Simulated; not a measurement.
The calculation's input:

```
crystal:
  lattice:
    - [5.3637269715, 0.0, 0.0]
    - [0.0, 5.3637269715, 0.0]
    - [0.0, 0.0, 5.3637269715]
  atoms:
    - { symbol: Ca, position: [0.5, 0.5, 0.5] }
    - { symbol: Dy, position: [0.0, 0.0, 0.0] }
    - { symbol: As, position: [0.0, 0.0, 0.5] }
    - { symbol: As, position: [0.5, 0.0, 0.0] }
    - { symbol: As, position: [0.0, 0.5, 0.0] }
basis:
  ecutwfc: 630
kpoints:
  mp_grid: { grid: [8, 8, 8] }
hamiltonian:
  xc: pbe
  pseudopotentials:
    kind: paw
    paw: { Dy: "pseudopotentials/pbe/nc/lanthanide_3plus/Dy.nc.paw" }
scf:
  occupations: { method: gaussian, width: 0.1 }
  n_extra_bands: 12
output:
  forces: true
  stress: true
  eigenvalues: true
  populations: true
  dos: { projected: true, de: 0.02, nscf_kmesh: { grid: [10, 10, 10] } }
  bader: false
  write_density: true
  write_potential: true
  elf: true
  volumetric_format: npy
```

Run with:

```sh
dft run input.yaml --threads 1 --pin off --max-ram 2560MiB --backend cpu --events-out ev --progress --plain --runs-dir out
```

Below, planes, directions and counts refer to the conventional cell (a = 5.36 Å, b = 5.36 Å, c = 5.36 Å, α = 90.00°, β = 90.00°, γ = 90.00°).

Space group Pm-3m; a structure generated by program, which may or may not match a known phase; computed without spin polarisation; no Hubbard U on the f states and no spin–orbit coupling.

Computed with DFT PBE, scalar-relativistic, plane waves, PAW; 4f electrons in the core of a trivalent norm-conserving potential.

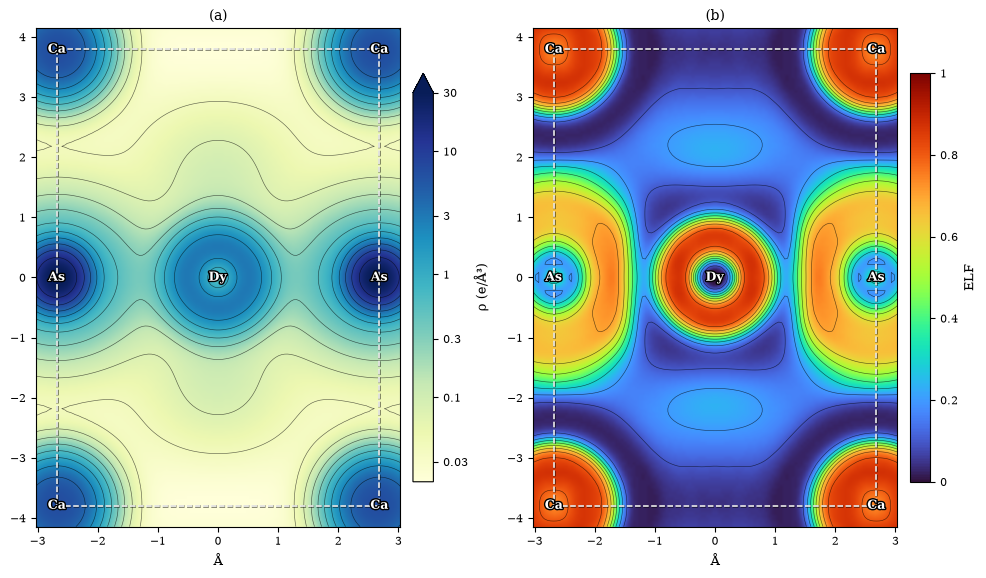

CaDyAs₃. (a) valence pseudo-density; (b) electron localisation function on the (011̄) plane of the conventional cell.

Question: What does the map show?

Answer: The section cuts through Ca, Dy and As sites.
Dy–As (2.68 Å): ρ is about 0.36 e/Å³ halfway; the ELF is about 0.35 at the midpoint.
Ca–As (3.79 Å): ρ is about 0.05 e/Å³ halfway, with its minimum of 0.04 e/Å³ about 1.6 Å from Ca; the ELF peaks at about 0.65 in the valence shell of As, 1.2 Å from its nucleus, and drops to about 0 between the two atoms.
Between the atoms the lowest density in this plane is 0.02 e/Å³.
The features right at Ca and Dy lie inside the core regions, where the map follows smoothed inner orbitals and isn't to be read closely.

Question: Metal or insulator at this level of theory?

Answer: It is gapless in this calculation (a metal or semimetal).

Timing: the PBE single point behind this (5 atoms in its input) took 59 s of wall time on one thread of Arm Neoverse V2, with a peak memory of 0.72 GiB. The host was shared, and the program was a development build.
